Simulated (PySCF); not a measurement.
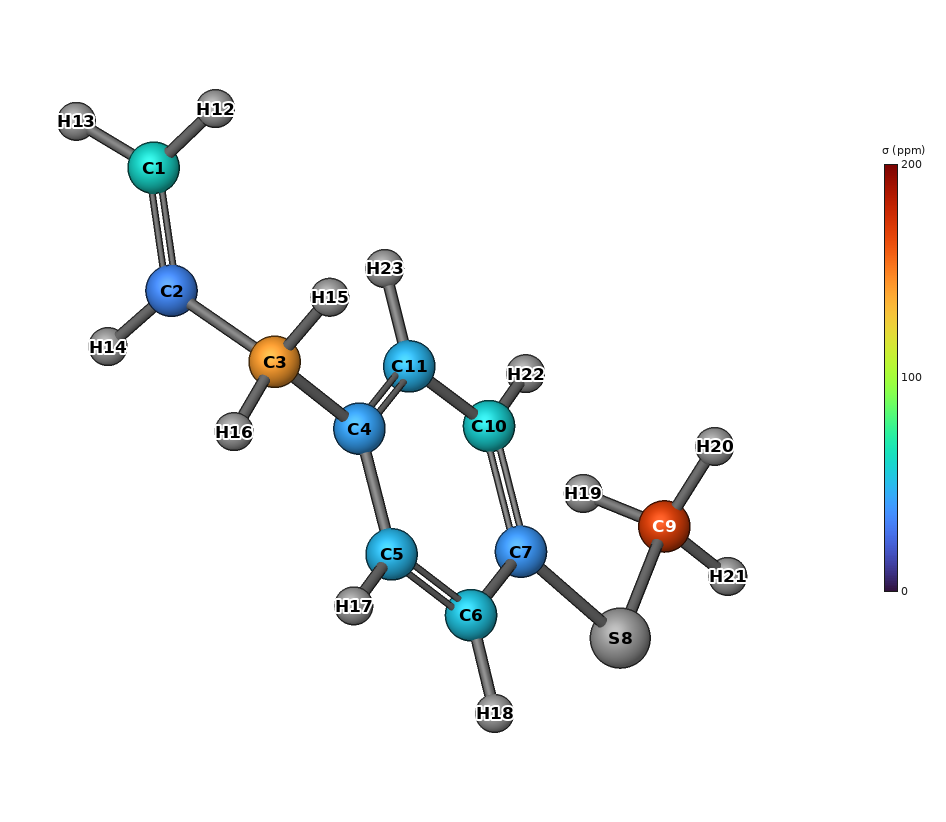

Atoms are coloured by their isotropic NMR shieldings (C only, the others grey). The geometry was computed by an optimisation with PBE0-D3(BJ)/def2-SVP. No frequency run is at hand to confirm it as a minimum. Method: GIAO PBE0/pcSseg-1 NMR shielding, non-relativistic, IEF-PCM methanol (PySCF 2.14.0).

### Which C atom is the most shielded (lowest chemical shift)?

C9 (168.3 ppm).

### Which C atom is the least shielded (highest chemical shift)?

C2 (35.9 ppm).

### How wide is the range of C shifts?

132.4 ppm.

Give the isotropic NMR shieldings of the C atoms atom by atom.

| atom | σ (ppm) |
| --- | --- |
| C1 | 60.2 |
| C2 | 35.9 |
| C3 | 141.5 |
| C4 | 43.6 |
| C5 | 49.5 |
| C6 | 53.7 |
| C7 | 40.1 |
| C9 | 168.3 |
| C10 | 58.2 |
| C11 | 48.9 |

Time and hardware: the PBE0/pcSseg-1 NMR shielding run behind this (23 atoms in its input) needed 32 s of wall time on one thread of AMD EPYC 9R45, with a peak memory of 1.4 GiB. The host was shared with other jobs, which can slow a run.
